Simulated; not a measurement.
Single-point calculation of SnICl

System: SnICl (slab, 3 atoms in the cell).
Method: DFT, HSE06 with spin-orbit coupling, plane waves, PAW (unnamed code).

The run did not end well. The geometry comes from this level: r2SCAN.

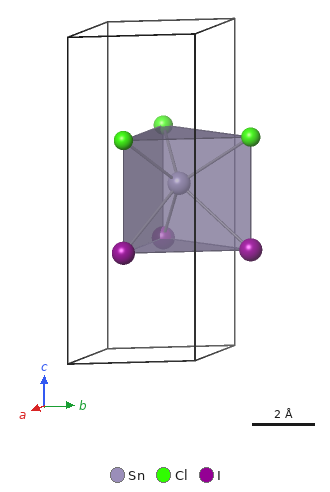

**Figure 1.** The structure (polyhedral view of the cell of the calculation, with the vacuum cut short, seen slightly off an axis; polyhedra are completed across the faces of the cell).

### Input file
```yaml
crystal:
  lattice:
    - [4.2259557862, 0.0, 0.0]
    - [-2.1129778931, 3.6597850661, 0.0]
    - [0.0, 0.0, 30.4592092024]
  atoms:
    - { symbol: Sn, position: [0.3333333333, 0.6666666667, 0.3006927239] }
    - { symbol: Cl, position: [0.6666666667, 0.3333333333, 0.3533731775] }
    - { symbol: I, position: [0.6666666667, 0.3333333333, 0.2323655164] }
  periodic: [true, true, false]
kpoints:
  mp_grid: { grid: [6, 6, 1] }
  band_path:
    path:
      - [0.0, 0.0, 0.0]
      - [0.5, 0.0, 0.0]
      - [0.3333333333, 0.3333333333, 0.0]
      - [0.151042, 0.15625, 0.0]
      - [0.0, 0.5, 0.0]
    npoints: 1
hamiltonian:
  xc: hse06
scf:
  occupations: { method: fixed }
  n_extra_bands: 8
magnetization:
  noncollinear: true
  spin_orbit: true
output:
  eigenvalues: true
  write_density: true
  write_potential: true
  elf: true
  volumetric_format: npy
```

Machine: 4 threads of Arm Neoverse V2, 24 GiB of memory available, shared host.

Command:
```bash
dft run input.yaml --threads 4 --pin off --max-ram 5529MiB --backend cpu --events-out ev --progress --plain --runs-dir out
```

### The program's output
```
scf.n_extra_bands = 8 over 38 filled bands (N_el = 38.0): the run solves 46 bands
Engine: dft, aarch64-unknown-linux-gnu
Pseudopotentials: kind: paw_fr
Pseudopotential: Sn, paw_fr, valence charge 14, recommended cutoff 420 eV (normal), Sn.paw#standard-fr
Pseudopotential: Cl, paw_fr, valence charge 7, recommended cutoff 420 eV (normal), Cl.paw#standard-fr
Pseudopotential: I, paw_fr, valence charge 17, recommended cutoff 420 eV (normal), I.paw#standard-fr
Functional definition: HSE06
  parameter a = 0.25
  parameter omega = 0.11/bohr
  exchange = pbe_x - a*pbe_x_sr(omega) + a*exact_x_sr(omega)
  correlation = pbe_c
davidson cushion auto → on  (no smearing: the cushion is to keep the highest requested band from converging to the state above it; pin scf.eigensolver.cushion to override)
non-collinear run that drives no moment, with spin-orbit: no starting moment large enough to seed its density (crystal.atoms[].spin), no starting occupations that ask for one, no magnetisation constraint and no magnetic field, so the semilocal B_xc is pinned to zero
Crystal: 3 atoms, lattice volume = 471.085 Å³
Basis set: ecut = 420 eV, 9155 PW (Γ)
Bands: 46, of which v1, the nominal top of the filled ones, is band 38 counted from 1 (37 counted from 0)
Symmetry: 6 space group operations + 6 with time reversal
Magnetic group: BNS 156.50 (UNI 1280), of the structure as read, at distance tolerance 7.8e-5 Å
k-points: 7 of 36 (time reversal used)
Projection manifold: j_resolved (fully-relativistic pseudo-atomic orbitals)
Non-local potential: Sn, projectors of the file, l = 0: 2, l = 1: 4, l = 2: 4, l = 3: 4
Non-local potential: Cl, projectors of the file, l = 0: 2, l = 1: 4, l = 2: 4
Non-local potential: I, projectors of the file, l = 0: 2, l = 1: 4, l = 2: 4, l = 3: 4
PAW form: soft (Blöchl's): semilocal exchange-correlation on the pseudo side does not see the compensation charge
PAW frozen core: Sn, regenerated for the run's functional, and the local potential with it (the file was generated under x = pbe(κ = 0.804, μ = 0.2195149727645171), c = pbe(β = 0.06672455060314922))
PAW frozen core: Cl, regenerated for the run's functional, and the local potential with it (the file was generated under x = pbe(κ = 0.804, μ = 0.2195149727645171), c = pbe(β = 0.06672455060314922))
PAW frozen core: I, regenerated for the run's functional, and the local potential with it (the file was generated under x = pbe(κ = 0.804, μ = 0.2195149727645171), c = pbe(β = 0.06672455060314922))
PAW one-centre angular grid: Sn, 590 points (default); XC on 96 Gauss nodes
PAW one-centre angular grid: Cl, 110 points (default); XC on 64 Gauss nodes
PAW one-centre angular grid: I, 590 points (default); XC on 205 of its mesh's 2799 points in the sphere
Initial density: superposition of atomic densities (neutral atoms: chi_scale 0, normalization atom)
Initial wavefunctions: pseudopotential atomic-orbital guess
Functional: x = pbe(κ = 0.804, μ = 0.2195149727645171), c = pbe(β = 0.06672455060314922), warm-up for x = pbe(κ = 0.804, μ = 0.2195149727645171) + 0.25 (exact − pbe) at short range (hse, ω = 0.20786987370883472 Å⁻¹), c = pbe(β = 0.06672455060314922); HSE06 as pw.x's `hse` composes it (authors' and Libxc's form: `xc: wpbeh`)
iter 1 solved again at ethr=5.20e-3 eV; its pass at ethr=1.00e-1 eV (dr2=1.98e0 eV) is discarded
SCF iter   1: F=—  HF=-14624.228868 eV  |F-HF|=—  |Δ(HF+E_count)|=         —  Δρ=1.11e-2  dr2=1.71e0  dr2_m=0.00e0 (ungated)  ethr=5.20e-3  |M|=0.00e0 ∫|m|=0.00e0 μB  |m|>n=0.0e0 m-floor=0.0e0 τ_xc=0.0e0  β_m=0.30  ⟨swp⟩=6.6  Hψ=2047  notcnv=0
preconditioner: auto → none  [insulator: Δε(μ)=2.595 eV  Ē_g=8.266 eV  n_scr=46 (ndim 8)  ℏωp=6.8 eV  f_vac=0.757]
SCF iter   2: F=—  HF=-14623.787940 eV  |F-HF|=—  |Δ(HF+E_count)|=   4.41e-1  Δρ=4.84e-3  dr2=2.04e-1  dr2_m=0.00e0 (ungated)  ethr=4.51e-3  |M|=0.00e0 ∫|m|=0.00e0 μB  |m|>n=0.0e0 m-floor=0.0e0 τ_xc=0.0e0  β_m=0.32  ⟨swp⟩=4.6  Hψ=871  notcnv=0  defer=8
SCF iter   3: F=—  HF=-14623.771267 eV  |F-HF|=—  |Δ(HF+E_count)|=   1.67e-2  Δρ=3.13e-3  dr2=1.63e-1  dr2_m=0.00e0 (ungated)  ethr=5.36e-4  |M|=0.00e0 ∫|m|=0.00e0 μB  |m|>n=0.0e0 m-floor=0.0e0 τ_xc=0.0e0  β_m=0.33  ⟨swp⟩=4.7  Hψ=820  notcnv=0  defer=3
SCF iter   4: F=—  HF=-14623.768484 eV  |F-HF|=—  |Δ(HF+E_count)|=   2.78e-3  Δρ=2.49e-3  dr2=1.30e-1  dr2_m=0.00e0 (ungated)  ethr=4.29e-4  |M|=0.00e0 ∫|m|=0.00e0 μB  |m|>n=0.0e0 m-floor=0.0e0 τ_xc=0.0e0  β_m=0.29  ⟨swp⟩=5.3  Hψ=832  notcnv=0  defer=6
SCF iter   5: F=—  HF=-14623.758190 eV  |F-HF|=—  |Δ(HF+E_count)|=   1.03e-2  Δρ=1.34e-3  dr2=2.38e-2  dr2_m=0.00e0 (ungated)  ethr=3.42e-4  |M|=0.00e0 ∫|m|=0.00e0 μB  |m|>n=0.0e0 m-floor=0.0e0 τ_xc=0.0e0  β_m=0.44  ⟨swp⟩=2.3  Hψ=717  notcnv=0  defer=2
iter 6 solved again at ethr=1.82e-6 eV; its pass at ethr=6.26e-5 eV (dr2=6.91e-4 eV) is discarded
SCF iter   6: F=—  HF=-14623.757851 eV  |F-HF|=—  |Δ(HF+E_count)|=   3.39e-4  Δρ=3.48e-4  dr2=6.33e-4  dr2_m=0.00e0 (ungated)  ethr=1.82e-6  |M|=0.00e0 ∫|m|=0.00e0 μB  |m|>n=0.0e0 m-floor=0.0e0 τ_xc=0.0e0  β_m=0.56  ⟨swp⟩=5.0  Hψ=1773  notcnv=0  defer=4
SCF iter   7: F=-14623.757980 eV  HF=-14623.757998 eV  |F-HF|=1.79e-5  |Δ(HF+E_count)|=   1.47e-4  Δρ=9.13e-5  dr2=4.39e-5  dr2_m=0.00e0 (ungated)  ethr=1.66e-6  |M|=0.00e0 ∫|m|=0.00e0 μB  |m|>n=0.0e0 m-floor=0.0e0 τ_xc=0.0e0  ⟨swp⟩=3.6  Hψ=840  notcnv=0  defer=1
SCF 1 stopped early in 7 iterations: F = -14623.757980 eV  dr2 = 4.39e-5
  greatest PAW one-centre occupation: 0.998 electrons in one spin orbital (limit 2), on the I atom at site 2 (counted from 0), in its partial waves of l = 2
Projection manifold: j_resolved (fully-relativistic pseudo-atomic orbitals)
Initial density: handed on by an earlier stage of this run
Initial wavefunctions: those handed on with the density
Functional: x = pbe(κ = 0.804, μ = 0.2195149727645171) + 0.25 (exact − pbe) at short range (hse, ω = 0.20786987370883472 Å⁻¹), c = pbe(β = 0.06672455060314922); HSE06 as pw.x's `hse` composes it (authors' and Libxc's form: `xc: wpbeh`)
Exchange kernel: α = 0.2500, screened, ω = 0.2079 Å⁻¹, Wigner–Seitz truncation, v(0) = 1046.8664 eV·Å³, q-mesh 6×6×1, nearest image of the exchange supercell L = 25.36 Å, pair-density grid 20×20×128, without the augmentation charges, whose exchange is taken in its separable form by FFT convolution over the k-point mesh (sized by the pseudopotential files, 25×25×216 at the most)
Frozen-core exchange: fock
SCF iter   1: F=—  HF=-14623.646979 eV  |F-HF|=—  |Δ(HF+E_count)|=         —  Δρ=1.94e-3  dr2=4.48e-2  dr2_m=0.00e0 (ungated)  ethr=1.16e-6  |M|=0.00e0 ∫|m|=0.00e0 μB  |m|>n=0.0e0 m-floor=0.0e0 τ_xc=0.0e0  β_m=0.30  ⟨swp⟩=13.1  Hψ=1772  notcnv=0
preconditioner: auto → none  [insulator: Δε(μ)=3.002 eV  Ē_g=9.018 eV  n_scr=46 (ndim 8)  ℏωp=6.8 eV  f_vac=0.760]
SCF iter   2: F=—  HF=-14623.634413 eV  |F-HF|=—  |Δ(HF+E_count)|=   1.26e-2  Δρ=8.51e-4  dr2=3.39e-3  dr2_m=0.00e0 (ungated)  ethr=1.16e-6  |M|=0.00e0 ∫|m|=0.00e0 μB  |m|>n=0.0e0 m-floor=0.0e0 τ_xc=0.0e0  β_m=0.51  ⟨swp⟩=6.0  Hψ=1269  notcnv=0  defer=2
SCF iter   3: F=—  HF=-14623.640945 eV  |F-HF|=—  |Δ(HF+E_count)|=   6.53e-3  Δρ=3.55e-4  dr2=5.83e-4  dr2_m=0.00e0 (ungated)  ethr=1.16e-6  |M|=0.00e0 ∫|m|=0.00e0 μB  |m|>n=0.0e0 m-floor=0.0e0 τ_xc=0.0e0  β_m=0.51  ⟨swp⟩=5.0  Hψ=1146  notcnv=0  defer=2
SCF iter   4: F=—  HF=-14623.640795 eV  |F-HF|=—  |Δ(HF+E_count)|=   1.50e-4  Δρ=6.72e-5  dr2=1.02e-4  dr2_m=0.00e0 (ungated)  ethr=1.16e-6  |M|=0.00e0 ∫|m|=0.00e0 μB  |m|>n=0.0e0 m-floor=0.0e0 τ_xc=0.0e0  β_m=0.62  ⟨swp⟩=3.1  Hψ=819  notcnv=0
SCF iter   5: F=—  HF=-14623.640865 eV  |F-HF|=—  |Δ(HF+E_count)|=   7.01e-5  Δρ=3.63e-5  dr2=3.15e-5  dr2_m=0.00e0 (ungated)  ethr=2.34e-7  |M|=0.00e0 ∫|m|=0.00e0 μB  |m|>n=0.0e0 m-floor=0.0e0 τ_xc=0.0e0  β_m=0.62  ⟨swp⟩=4.1  Hψ=882  notcnv=0
SCF iter   6: F=-14623.640860 eV  HF=-14623.640860 eV  |F-HF|=3.34e-7  |Δ(HF+E_count)|=   4.52e-6  Δρ=7.71e-6  dr2=3.03e-6  dr2_m=0.00e0 (ungated)  ethr=7.62e-8  |M|=0.00e0 ∫|m|=0.00e0 μB  |m|>n=0.0e0 m-floor=0.0e0 τ_xc=0.0e0  ⟨swp⟩=3.9  Hψ=786  notcnv=0
SCF 2 stopped early in 6 iterations: F = -14623.640860 eV  dr2 = 3.03e-6
hybrid outer 1: dexx = +7.468e-3 eV, tail = 5.51e-5 eV
Projection manifold: j_resolved (fully-relativistic pseudo-atomic orbitals)
Exchange kernel: α = 0.2500, screened, ω = 0.2079 Å⁻¹, Wigner–Seitz truncation, v(0) = 1046.8664 eV·Å³, q-mesh 6×6×1, nearest image of the exchange supercell L = 25.36 Å, pair-density grid 20×20×128, without the augmentation charges, whose exchange is taken in its separable form by FFT convolution over the k-point mesh (sized by the pseudopotential files, 25×25×216 at the most)
Frozen-core exchange: fock
SCF iter   1: F=—  HF=-14623.640546 eV  |F-HF|=—  |Δ(HF+E_count)|=         —  Δρ=1.63e-5  dr2=2.91e-6  dr2_m=0.00e0 (ungated)  ethr=7.25e-7  |M|=0.00e0 ∫|m|=0.00e0 μB  |m|>n=0.0e0 m-floor=0.0e0 τ_xc=0.0e0  β_m=0.30  ⟨swp⟩=3.7  Hψ=760  notcnv=0
preconditioner: auto → none  [insulator: Δε(μ)=2.963 eV  Ē_g=8.971 eV  n_scr=46 (ndim 8)  ℏωp=6.8 eV  f_vac=0.761]
SCF iter   2: F=—  HF=-14623.640547 eV  |F-HF|=—  |Δ(HF+E_count)|=   2.88e-7  Δρ=8.77e-6  dr2=5.74e-7  dr2_m=0.00e0 (ungated)  ethr=7.32e-9  |M|=0.00e0 ∫|m|=0.00e0 μB  |m|>n=0.0e0 m-floor=0.0e0 τ_xc=0.0e0  β_m=0.62  ⟨swp⟩=5.1  Hψ=1114  notcnv=0
SCF iter   3: F=—  HF=-14623.640546 eV  |F-HF|=—  |Δ(HF+E_count)|=   8.79e-8  Δρ=3.71e-6  dr2=2.10e-7  dr2_m=0.00e0 (ungated)  ethr=1.17e-9  |M|=0.00e0 ∫|m|=0.00e0 μB  |m|>n=0.0e0 m-floor=0.0e0 τ_xc=0.0e0  β_m=0.55  ⟨swp⟩=3.6  Hψ=867  notcnv=0
SCF iter   4: F=-14623.640547 eV  HF=-14623.640547 eV  |F-HF|=2.01e-8  |Δ(HF+E_count)|=   5.29e-7  Δρ=2.25e-6  dr2=2.78e-8  dr2_m=0.00e0 (ungated)  ethr=2.50e-10  |M|=0.00e0 ∫|m|=0.00e0 μB  |m|>n=0.0e0 m-floor=0.0e0 τ_xc=0.0e0  ⟨swp⟩=5.7  Hψ=1188  notcnv=0  defer=2
SCF 3 converged in 4 iterations: F = -14623.640547 eV  dr2 = 2.78e-8
```

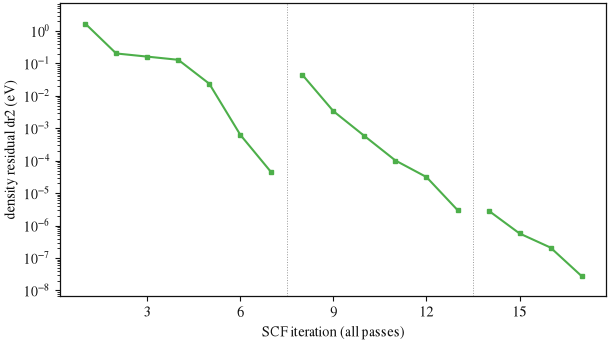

**Figure 2.** Convergence of the self-consistent field: density residual dr2 against the SCF iteration. The run starts with a semilocal functional; after that each stretch between dotted lines is one SCF of the hybrid functional between two exact rebuilds of the exchange operator by the outer loop. Early passes are stopped at a loose threshold. The passes take 7, 6 and 4 iterations.

```
hybrid outer 2: dexx = +5.393e-7 eV, tail = 7.03e-8 eV, Δε = 5.07e-3 eV (about 3.16e-4 eV left of the loop's levels)
NSCF: frozen V_eff on 5 k-points
```

### Outcome

| quantity | value |
| --- | --- |
| outcome | stopped at the time limit |
| wall time | 13 min (CPU time 50 min) |
| peak memory | 4.1 GiB |

### Diagnosis

The run was cut off by its time limit, so the output is incomplete.
